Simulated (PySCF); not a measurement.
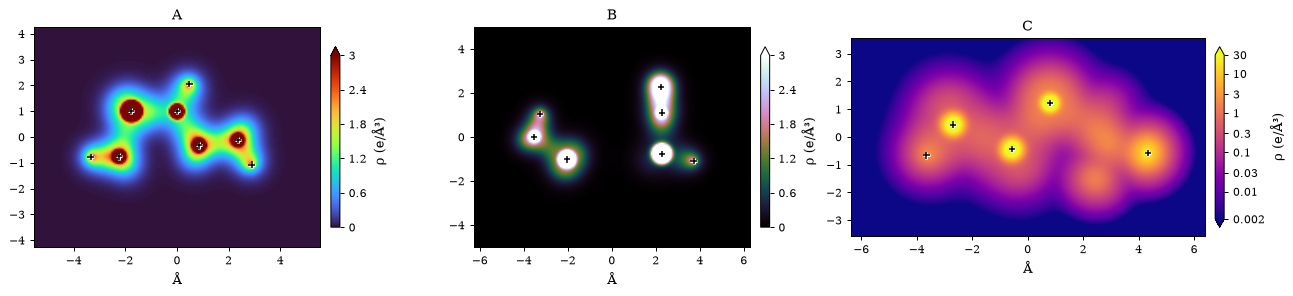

The total electron density of 3 systems, each on a plane through atoms (crosses mark nuclei in the plane).

Level of theory: PBE0/pcSseg-1, SCF density, gas phase, non-relativistic (PySCF 2.14.0).

System 1: C3H8BFS (SMILES CCBSCF), the plane of atoms C2, B3 and H12. Geometry: GFN2-xTB.

```xyz
14

C    -2.2072   -0.3916   -0.0245
C    -0.7051   -0.1458    0.1356
B     0.1607   -0.4881   -1.1370
S     1.9262   -0.3928   -1.1616
C     2.3957    0.1863    0.5127
F     1.9135    1.4310    0.7740
H    -2.7406   -0.1285    0.8871
H    -2.4026   -1.4384   -0.2448
H    -2.6064    0.2063   -0.8399
H    -0.5560    0.9055    0.4047
H    -0.3553   -0.7128    1.0066
H    -0.3085   -0.8280   -2.1518
H     1.9990   -0.4925    1.2715
H     3.4858    0.2342    0.5453
```

System 2: C2H9NSSi3 (SMILES CS[SiH2][SiH2][SiH2]C#N), the plane of atoms S2, C1 and H9. Geometry: GFN2-xTB.

```yaml
atoms:
  - { symbol: C, position_ang: [3.1449, 0.8364, 0.5176] }
  - { symbol: S, position_ang: [1.5939, 0.1900, 1.1996] }
  - { symbol: Si, position_ang: [0.8365, -0.8858, -0.5071] }
  - { symbol: Si, position_ang: [-1.3061, -1.4998, 0.1053] }
  - { symbol: Si, position_ang: [-2.7039, 0.2965, 0.5920] }
  - { symbol: C, position_ang: [-2.5703, 1.4516, -0.8707] }
  - { symbol: N, position_ang: [-2.4512, 2.1304, -1.7867] }
  - { symbol: H, position_ang: [3.6229, 1.4072, 1.3069] }
  - { symbol: H, position_ang: [2.9269, 1.4804, -0.3288] }
  - { symbol: H, position_ang: [3.7834, 0.0118, 0.2152] }
  - { symbol: H, position_ang: [1.8308, -1.9256, -0.7922] }
  - { symbol: H, position_ang: [0.9100, 0.0613, -1.6217] }
  - { symbol: H, position_ang: [-1.8671, -2.2908, -1.0006] }
  - { symbol: H, position_ang: [-1.3064, -2.4142, 1.2565] }
  - { symbol: H, position_ang: [-2.3063, 1.1232, 1.7339] }
  - { symbol: H, position_ang: [-4.1455, 0.0365, 0.6876] }
```

System 3: C2H8F2SSi2, the plane of atoms S5, Si6 and Si7. Geometry: GFN2-xTB.

```xyz
15

F    -2.1027   -1.2405    0.7825
C    -2.5076    0.0466    0.6517
F    -3.8308   -0.0112    0.3577
C    -1.7512    0.7510   -0.4562
S    -0.0956    1.2590    0.0860
Si    1.0201   -0.6062   -0.0264
Si    3.2585   -0.0395   -0.1061
H    -2.3979    0.5390    1.6292
H    -2.2862    1.6629   -0.7193
H    -1.6752    0.1023   -1.3285
H     0.4560   -1.2320   -1.2249
H     0.5734   -1.4012    1.1156
H     3.6987    0.7046    1.0741
H     3.6036    0.7541   -1.2866
H     4.0325   -1.2808   -0.1678
```

> Which map belongs to which system?

Panel A is system 1, C3H8BFS: the plane holds C, B, S and H. C–C (1.53 Å): the density is about 1.6 e/Å³ at the midpoint. Panel B is system 2, C2H9NSSi3: the plane holds C, S, Si, N and H. C–N (1.15 Å): the density is about 3.6 e/Å³ at the midpoint. Panel C is system 3, C2H8F2SSi2: the plane holds F, S, Si and H.

Run times: 3 timed runs behind this (PBE0/pcSseg-1 NMR shielding; inputs of 14 to 16 atoms) took 55 to 96 s of wall time each, on one thread of Intel Xeon at 2.5 GHz. The hosts were shared with other jobs, which can slow a run.
